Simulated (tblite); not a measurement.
**Geometry relaxation, with input and output: C₅H₁₄AlClO (part 1 of 4)**

C₅H₁₄AlClO, computed with GFN2-xTB geometry optimisation, gas phase (tblite 0.8.0).

It belongs to a series of runs on one base structure; here: H on C replaced by C2H5.

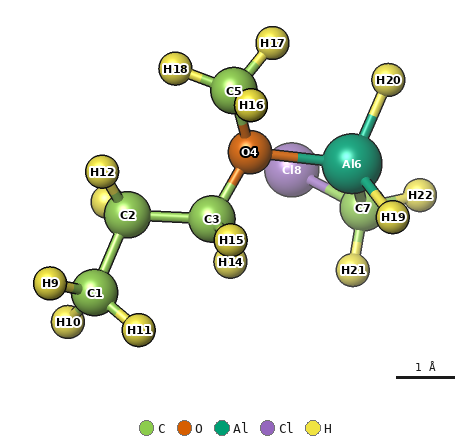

Fig. 1: The starting structure (ball-and-stick view, seen at a tilt; atoms are numbered from 1 in the order of the input). Sticks mark near contacts. Bond lengths as drawn: Al–C 1.97 Å, Al–H 1.59 to 1.60 Å, Al–O 1.83 Å, C–C 1.48 to 1.52 Å, C–Cl 1.79 Å, C–H 1.09 to 1.14 Å and C–O 1.37 to 1.38 Å.

Input
```
{"job": {"kind": "relax", "xc": "GFN2-xTB", "basis": "xTB"}, "charge": 0, "multiplicity": 1}
C      2.804400    -1.137500     0.021800
C      1.750300    -0.252200     0.666500
C      0.596800    -0.122600    -0.246400
O     -0.442900     0.663700     0.204600
C     -0.124200     1.962800     0.504200
Al    -1.990300     0.505800    -0.750700
C     -2.847400    -1.196900    -0.238000
Cl    -2.602800    -1.518700     1.507800
H      3.785300    -0.614400     0.103100
H      2.888800    -2.127600     0.509700
H      2.611000    -1.271000    -1.063800
H      2.221700     0.688800     0.963100
H      1.420800    -0.780000     1.617200
H      0.168700    -1.134900    -0.410900
H      0.951100     0.247300    -1.227400
H      0.252300     2.457400    -0.429800
H     -1.065900     2.494200     0.756300
H      0.560400     2.108800     1.343900
H     -1.737000     0.536900    -2.318900
H     -2.939100     1.702800    -0.288900
H     -2.336700    -2.007400    -0.792200
H     -3.935700    -1.186000    -0.432200
```

The first line tells a small driver script what to run in tblite; the rest is the geometry in Å.

Machine: 1 CPU thread, shared host.

Launch command:
```bash
OMP_NUM_THREADS=1 python <driver script> task.json out
```

The program's output
```
step      E/eV     max force
  0    -748.70994    2.510
  1    -748.97333    1.594
  2    -749.07334    0.974
  3    -749.14817    0.564
  4    -749.19734    0.643
  5    -749.23544    0.498
  6    -749.25811    0.437
  7    -749.27771    0.348
  8    -749.29262    0.257
  9    -749.30137    0.276
 10    -749.30901    0.270
 11    -749.31835    0.219
 12    -749.32815    0.264
 13    -749.33730    0.296
 14    -749.34488    0.230
 15    -749.35092    0.164
 16    -749.35637    0.190
 17    -749.36246    0.225
 18    -749.36987    0.227
 19    -749.37934    0.298
 20    -749.39075    0.289
 21    -749.40297    0.315
 22    -749.41561    0.333
 23    -749.42886    0.282
 24    -749.44218    0.351
 25    -749.45428    0.272
 26    -749.46404    0.274
 27    -749.47192    0.252
 28    -749.47923    0.199
 29    -749.48617    0.191
 30    -749.49184    0.156
 31    -749.49551    0.178
 32    -749.49890    0.158
 33    -749.50183    0.110
 34    -749.50578    0.106
 35    -749.50795    0.133
 36    -749.51277    0.200
 37    -749.51702    0.179
 38    -749.52154    0.162
 39    -749.52587    0.184
 40    -749.53159    0.194
 41    -749.53808    0.247
 42    -749.54375    0.194
 43    -749.54771    0.139
 44    -749.55090    0.104
 45    -749.55444    0.136
 46    -749.55870    0.155
 47    -749.56314    0.156
 48    -749.56755    0.161
 49    -749.57163    0.188
 50    -749.57547    0.331
 51    -749.58064    0.182
 52    -749.58615    0.114
 53    -749.58986    0.146
 54    -749.59663    0.194
 55    -749.60324    0.182
 56    -749.61083    0.165
 57    -749.61574    0.159
 58    -749.61987    0.152
 59    -749.61977    0.412
 60    -749.62666    0.140
 61    -749.62907    0.103
 62    -749.63301    0.097
 63    -749.63500    0.119
 64    -749.63811    0.115
 65    -749.64058    0.106
 66    -749.64277    0.087
 67    -749.64488    0.104
 68    -749.64744    0.132
 69    -749.65024    0.223
 70    -749.65343    0.137
 71    -749.65780    0.148
 72    -749.66107    0.107
 73    -749.66413    0.107
 74    -749.66731    0.117
 75    -749.66984    0.099
 76    -749.67222    0.105
 77    -749.67442    0.091
 78    -749.67619    0.107
 79    -749.67808    0.108
 80    -749.67987    0.086
 81    -749.68237    0.091
 82    -749.68395    0.106
 83    -749.68653    0.117
 84    -749.68908    0.122
 85    -749.69235    0.124
 86    -749.69546    0.137
 87    -749.69816    0.133
 88    -749.70051    0.117
 89    -749.70318    0.129
 90    -749.70625    0.118
 91    -749.70887    0.148
 92    -749.71185    0.129
 93    -749.71490    0.145
 94    -749.72086    0.149
 95    -749.72377    0.133
 96    -749.72723    0.115
 97    -749.72941    0.122
 98    -749.73238    0.157
 99    -749.73648    0.194
100    -749.74185    0.171
101    -749.74720    0.151
102    -749.75014    0.144
103    -749.75337    0.121
104    -749.75618    0.111
105    -749.75830    0.071
106    -749.75936    0.062
107    -749.75956    0.120
108    -749.76076    0.061
109    -749.76153    0.050
110    -749.76245    0.053
111    -749.76305    0.051
112    -749.76365    0.049
113    -749.76445    0.050
114    -749.76541    0.059
115    -749.76626    0.059
116    -749.76694    0.054
117    -749.76755    0.048
118    -749.76814    0.053
119    -749.76870    0.052
120    -749.76925    0.048
121    -749.76989    0.055
122    -749.77069    0.054
123    -749.77157    0.057
124    -749.77228    0.059
125    -749.77272    0.045
126    -749.77304    0.044
127    -749.77335    0.044
128    -749.77376    0.040
129    -749.77431    0.042
130    -749.77491    0.053
131    -749.77547    0.059
132    -749.77609    0.057
133    -749.77685    0.055
134    -749.77771    0.056
135    -749.77838    0.047
136    -749.77877    0.034
137    -749.77903    0.036
138    -749.77927    0.030
139    -749.77955    0.033
140    -749.77982    0.034
141    -749.78009    0.038
142    -749.78037    0.035
143    -749.78067    0.031
144    -749.78093    0.028
145    -749.78111    0.032
146    -749.78129    0.027
147    -749.78148    0.032
148    -749.78169    0.038
149    -749.78190    0.038
150    -749.78215    0.039
151    -749.78243    0.036
152    -749.78274    0.031
153    -749.78299    0.030
154    -749.78323    0.028
155    -749.78349    0.042
156    -749.78382    0.047
157    -749.78420    0.042
158    -749.78460    0.037
159    -749.78499    0.039
160    -749.78537    0.035
161    -749.78573    0.050
162    -749.78605    0.054
163    -749.78636    0.056
164    -749.78664    0.036
165    -749.78687    0.030
166    -749.78703    0.020
167    -749.78713    0.021
168    -749.78723    0.020
169    -749.78734    0.021
170    -749.78745    0.024
171    -749.78755    0.021
172    -749.78764    0.017
173    -749.78772    0.015
174    -749.78780    0.023
175    -749.78788    0.028
176    -749.78797    0.023
177    -749.78805    0.016
178    -749.78814    0.018
179    -749.78825    0.031
180    -749.78837    0.037
181    -749.78851    0.030
182    -749.78864    0.018
183    -749.78871    0.015
184    -749.78875    0.013
185    -749.78878    0.011
186    -749.78882    0.013
187    -749.78886    0.012
188    -749.78889    0.013
189    -749.78893    0.013
190    -749.78897    0.016
191    -749.78904    0.021
192    -749.78912    0.025
193    -749.78923    0.024
194    -749.78934    0.024
195    -749.78945    0.023
196    -749.78954    0.017
197    -749.78961    0.016
198    -749.78966    0.015
199    -749.78971    0.020
200    -749.78977    0.020
201    -749.78982    0.020
202    -749.78987    0.017
203    -749.78992    0.017
204    -749.78999    0.022
205    -749.79008    0.026
206    -749.79019    0.025
207    -749.79029    0.018
208    -749.79036    0.016
209    -749.79042    0.014
210    -749.79046    0.019
211    -749.79050    0.013
212    -749.79052    0.008
```

Trajectory as extended XYZ (Å, eV, eV/Å), 37 of the 213 frames kept, from step=0 to step=212
```
22
Properties=species:S:1:pos:R:3:forces:R:3 step=0 energy=-748.70994
C     2.8044   -1.1375    0.0218    1.2580  -0.1250  -0.4980
C     1.7503   -0.2522    0.6665    0.6410  -1.0990   2.1640
C     0.5968   -0.1226   -0.2464    0.1660  -0.8810  -1.3890
O    -0.4429    0.6637    0.2046   -1.1420  -0.2840   0.4970
C    -0.1242    1.9628    0.5042   -0.0260   2.3070  -0.4260
Al   -1.9903    0.5058   -0.7507   -1.7870   0.7270  -0.6960
C    -2.8474   -1.1969   -0.2380    0.2640  -0.0840  -0.2710
Cl   -2.6028   -1.5187    1.5078   -0.0260  -0.1310   0.0730
H     3.7853   -0.6144    0.1031   -0.5280  -0.6710  -0.0790
H     2.8888   -2.1276    0.5097   -0.0650   0.6300  -0.4370
H     2.6110   -1.2710   -1.0638    0.1160  -0.0630   0.7390
H     2.2217    0.6888    0.9631   -0.3140   0.0130  -0.1720
H     1.4208   -0.7800    1.6172    0.1910   0.7890  -0.8030
H     0.1687   -1.1349   -0.4109    0.0180   0.3480  -0.0390
H     0.9511    0.2473   -1.2274   -0.0610   0.0470   0.0260
H     0.2523    2.4574   -0.4298    0.1190  -0.0760   0.7350
H    -1.0659    2.4942    0.7563    0.2700  -0.3430  -0.0850
H     0.5604    2.1088    1.3439    0.0890  -0.2690  -0.1270
H    -1.7370    0.5369   -2.3189    0.4930  -0.0670   0.3340
H    -2.9391    1.7028   -0.2889    0.4890  -0.0200   0.1260
H    -2.3367   -2.0074   -0.7922   -0.6970  -0.3260   0.2400
H    -3.9357   -1.1860   -0.4322    0.5300  -0.4220   0.0850
22
Properties=species:S:1:pos:R:3:forces:R:3 step=6 energy=-749.25811
C     2.8554   -1.1400    0.0280    0.0160  -0.0840  -0.0250
C     1.7686   -0.2891    0.6956   -0.0180   0.0000   0.1300
C     0.5922   -0.1360   -0.2620   -0.0480  -0.0340  -0.1370
O    -0.4779    0.6853    0.1969   -0.2230   0.0340  -0.1970
C    -0.1343    2.0241    0.4901    0.0540   0.1320  -0.0520
Al   -2.1667    0.5696   -0.8284    0.3330  -0.1030   0.2630
C    -2.8151   -1.2205   -0.2512   -0.1600  -0.2600  -0.0820
Cl   -2.6036   -1.5349    1.5094    0.0700   0.0240   0.0070
H     3.8347   -0.6669    0.0975   -0.1270  -0.0900   0.0520
H     2.9112   -2.1261    0.4770    0.0480  -0.0090   0.0470
H     2.6227   -1.2813   -1.0254    0.0880   0.0380  -0.0110
H     2.1805    0.6859    0.9475    0.0250   0.0930  -0.0330
H     1.4194   -0.7459    1.6260    0.0470   0.0060  -0.0930
H     0.1486   -1.1226   -0.4381   -0.0940   0.1170  -0.0240
H     0.9488    0.2568   -1.2239    0.0200   0.0280   0.0180
H     0.3007    2.5062   -0.3953   -0.0480   0.0340   0.1280
H    -1.0760    2.5149    0.7587    0.2190   0.0110  -0.0620
H     0.5691    2.0867    1.3230   -0.0810  -0.0330   0.0330
H    -1.6517    0.5413   -2.2915    0.1030   0.1280  -0.0920
H    -2.9156    1.7771   -0.2487   -0.1070   0.2390   0.0190
H    -2.4252   -2.1022   -0.7688    0.0510  -0.1860   0.0440
H    -3.8964   -1.2631   -0.4172   -0.1700  -0.0820   0.0670
22
Properties=species:S:1:pos:R:3:forces:R:3 step=12 energy=-749.32815
C     2.8480   -1.1520    0.0338   -0.0020   0.0250   0.0100
C     1.7631   -0.2893    0.6884   -0.2270   0.0950  -0.0710
C     0.5852   -0.1276   -0.2808   -0.0720   0.0950  -0.0480
O    -0.4894    0.7221    0.1449    0.1180  -0.0520   0.0330
C    -0.1234    2.0463    0.4836    0.0310  -0.0590   0.0210
Al   -2.1525    0.5627   -0.7847   -0.0370  -0.1990  -0.1700
C    -2.8454   -1.2831   -0.2773    0.0150   0.0140   0.0400
Cl   -2.5750   -1.5249    1.4996    0.0570   0.0940  -0.0560
H     3.8218   -0.6919    0.1251    0.1690   0.1260   0.0760
H     2.9144   -2.1323    0.4853   -0.1170  -0.1480   0.0550
H     2.6508   -1.2790   -1.0242   -0.0370  -0.0400  -0.1090
H     2.1732    0.6938    0.9259    0.0250  -0.0350  -0.0320
H     1.4222   -0.7411    1.6193   -0.0520   0.0000   0.0050
H     0.1057   -1.0973   -0.4615    0.0540   0.1050  -0.0220
H     0.9624    0.2677   -1.2337    0.0070  -0.0650   0.0070
H     0.3253    2.5475   -0.3768    0.1050   0.0480   0.0420
H    -1.0499    2.5536    0.7487   -0.0110   0.0450  -0.0090
H     0.5524    2.0544    1.3386    0.0240   0.0460   0.0240
H    -1.6019    0.5914   -2.2714   -0.0370   0.0440   0.1730
H    -2.9117    1.8223   -0.2480    0.0290  -0.1020   0.0330
H    -2.4486   -2.1950   -0.7438   -0.0880   0.0500   0.0020
H    -3.9370   -1.3291   -0.3920    0.0470  -0.0850  -0.0020
22
Properties=species:S:1:pos:R:3:forces:R:3 step=18 energy=-749.36987
C     2.8400   -1.1582    0.0404   -0.1060   0.0210   0.0380
C     1.7394   -0.2826    0.6639   -0.0060   0.0420  -0.0420
C     0.5751   -0.0979   -0.3124    0.0790  -0.0660  -0.0090
O    -0.4838    0.7562    0.1216    0.1960   0.0110  -0.0020
C    -0.0992    2.0653    0.4919    0.0210   0.0200   0.0380
Al   -2.1564    0.5005   -0.7819   -0.0550   0.2060   0.0780
C    -2.8740   -1.3332   -0.2917    0.0120  -0.0060  -0.0720
Cl   -2.5143   -1.4595    1.4777    0.0490   0.0870  -0.0230
H     3.8133   -0.6910    0.1807   -0.0530  -0.1380  -0.0020
H     2.8570   -2.1454    0.4937    0.0170   0.0300  -0.0210
H     2.6745   -1.2868   -1.0273    0.0380   0.0410   0.0300
H     2.1699    0.6918    0.8944   -0.0270   0.0340   0.0280
H     1.3854   -0.7255    1.5952   -0.0540   0.0330  -0.0160
H     0.0826   -1.0547   -0.4992   -0.0240  -0.0900  -0.0330
H     0.9770    0.2675   -1.2657   -0.0730   0.1130  -0.0060
H     0.3932    2.5842   -0.3325    0.0800  -0.0440  -0.0570
H    -1.0201    2.5899    0.7299   -0.1010   0.0530   0.0220
H     0.5487    2.0545    1.3680    0.0030  -0.0170   0.0690
H    -1.5748    0.6431   -2.2141    0.0230  -0.1110  -0.1880
H    -2.8906    1.7712   -0.2329   -0.0360  -0.1570   0.1080
H    -2.4892   -2.2574   -0.7329    0.0560  -0.0830  -0.0040
H    -3.9642   -1.4126   -0.3677   -0.0410   0.0200   0.0640
22
Properties=species:S:1:pos:R:3:forces:R:3 step=24 energy=-749.44218
C     2.7976   -1.1720    0.0637    0.1300  -0.0780  -0.0210
C     1.7024   -0.2546    0.6203    0.2000  -0.1280   0.0510
C     0.5784   -0.0610   -0.3831   -0.0270   0.1200   0.0670
O    -0.4357    0.8106    0.0994   -0.3440   0.0570  -0.0440
C    -0.0402    2.1053    0.5219   -0.0350  -0.0620  -0.0480
Al   -2.1451    0.4454   -0.7753    0.0080  -0.1200   0.0670
C    -2.9052   -1.4055   -0.3484    0.0200   0.0060  -0.0450
Cl   -2.3791   -1.2664    1.3849    0.0560   0.0670  -0.1690
H     3.7854   -0.7701    0.2820   -0.0540  -0.0370   0.0470
H     2.7447   -2.1680    0.4966   -0.0720   0.0340  -0.0610
H     2.7206   -1.2681   -1.0193   -0.0470   0.0290   0.0940
H     2.1434    0.7147    0.8613   -0.0130  -0.0350  -0.0430
H     1.2777   -0.6681    1.5376    0.0690   0.0110   0.0030
H     0.0648   -1.0138   -0.5810    0.0520   0.1480  -0.0120
H     0.9607    0.3318   -1.3320    0.0920  -0.0020  -0.0250
H     0.5507    2.6000   -0.2582   -0.1080  -0.0010   0.0800
H    -0.9788    2.6442    0.6917    0.2120  -0.0270  -0.0840
H     0.5344    2.0753    1.4550   -0.1260  -0.0700  -0.0850
H    -1.5493    0.6268   -2.2282   -0.1250  -0.0810   0.1250
H    -2.9205    1.6011   -0.0886   -0.0130   0.0450   0.0440
H    -2.5216   -2.3669   -0.7128    0.0100   0.0500   0.1110
H    -3.9957   -1.5213   -0.2884    0.1170   0.0710  -0.0540
22
Properties=species:S:1:pos:R:3:forces:R:3 step=29 energy=-749.48617
C     2.7863   -1.1885    0.0754   -0.0790   0.0370   0.0120
C     1.7005   -0.2505    0.6053   -0.1210   0.1160   0.0200
C     0.5808   -0.0210   -0.4053    0.0120  -0.0460  -0.0550
O    -0.4456    0.8458    0.0635    0.1380  -0.0410  -0.0250
C    -0.0271    2.1109    0.5217   -0.0370   0.0730  -0.0050
Al   -2.1493    0.4053   -0.7391   -0.0370   0.0210  -0.0420
C    -2.9121   -1.4436   -0.3883    0.0420  -0.0360   0.0240
Cl   -2.2982   -1.1601    1.2905    0.0220   0.0200   0.1000
H     3.7694   -0.8193    0.3462    0.0640  -0.0190   0.0300
H     2.6785   -2.1855    0.4848   -0.0560  -0.0980  -0.0270
H     2.7352   -1.2537   -1.0057    0.0360  -0.0100  -0.0970
H     2.1417    0.7172    0.8362    0.1260   0.0410   0.0410
H     1.2599   -0.6459    1.5201    0.0260  -0.0220   0.0730
H     0.0604   -0.9588   -0.6251    0.0050  -0.0710  -0.0460
H     0.9787    0.3688   -1.3516    0.0740   0.0470   0.0680
H     0.6002    2.6097   -0.2184    0.0940  -0.0050  -0.0450
H    -0.9330    2.6918    0.6575   -0.1760   0.0740   0.0080
H     0.4921    2.0422    1.4787    0.0330  -0.0400   0.0290
H    -1.5765    0.5973   -2.1913   -0.1230  -0.0710   0.0460
H    -2.9308    1.5378   -0.0201   -0.0230   0.0680   0.0180
H    -2.5292   -2.4261   -0.6691    0.0160  -0.0590  -0.0670
H    -3.9925   -1.5545   -0.2665   -0.0370   0.0210  -0.0610
```

Time and hardware: the GFN2-xTB geometry optimisation behind this (22 atoms in its input) took 2.2 s of wall time on one thread of Arm Neoverse V1, with a peak memory of 0.17 GiB. The machine was shared, so the time is rough.
